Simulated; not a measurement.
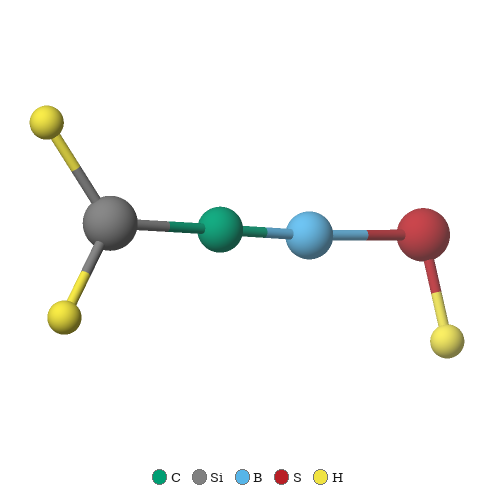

Ball-and-stick drawing of a structure. Every bond is drawn as one stick, whatever its order.

Computed geometry: PBE0-D4/def2-TZVP optimisation. No frequency run is at hand to confirm it as a minimum.

Identify the structure.

It has 7 atoms: 1 carbon, 3 hydrogen, 1 boron, 1 sulfur and 1 silicon (CH3BSSi). All atoms lie on one plane. Coordination: 1 C linear; 1 Si trigonal planar; 1 B linear; 1 S bent.

Time and hardware: the PBE0-D4/def2-TZVP run behind this (7 atoms in its input) took 62 s of wall time on 2 threads of Intel Xeon Platinum 8488C. The host was shared, so the time is rough. The program was a development build.
